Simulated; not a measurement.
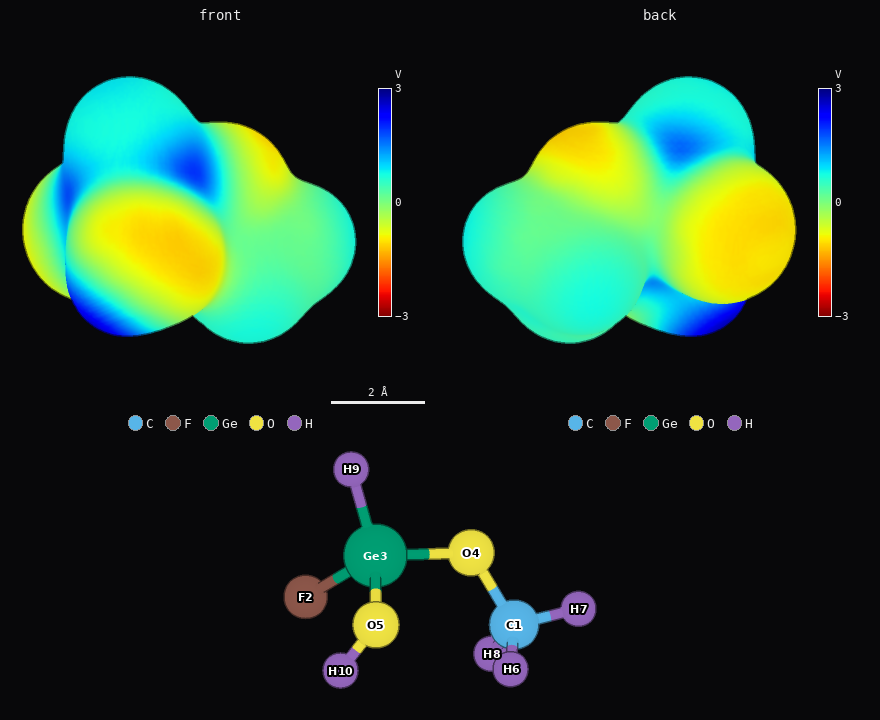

Figure 1: CH₅FGeO₂. The electrostatic potential painted on the density surface at 0.002 e/bohr³, seen from the front and from behind; red is negative and blue positive. The bare structure is drawn below in the same view.

Geometry: PBE0-D3(BJ)/def2-SVP.

All numbers below come from isolated molecule in a Gaussian basis; Kohn-Sham density functional theory, functional PBE0.

```xyz
10

C    -0.1506    1.5256   -0.9785
F     2.2867    0.8988   -3.3521
Ge    2.4111    0.7367   -1.6241
O     0.8112    0.4972   -0.9592
O     3.0581    2.2862   -1.0967
H     0.2843    2.5045   -0.7109
H    -0.9300    1.2822   -0.2408
H    -0.6290    1.6138   -1.9696
H     3.2705   -0.4625   -1.2625
H     3.1821    2.8961   -1.8334
```

Which sites attract a positive test charge, and which a negative one?

A positive charge is drawn to the negative regions and a negative charge to the positive ones. The most negative region (about −1.1 V) lies over O4 and O5, the most positive (about +2.6 V) over H10.

The run behind this (10 atoms in its input) needed 25 s of wall time on 2 threads of Intel Xeon at 2.5 GHz (Skylake/Cascade Lake). Launch command: `dft run input.yaml --threads 2 --pin off --max-ram 4350MiB --events-out events.jsonl --progress --plain --runs-dir runs`. The host was shared, so the time is rough. The program was a development build.
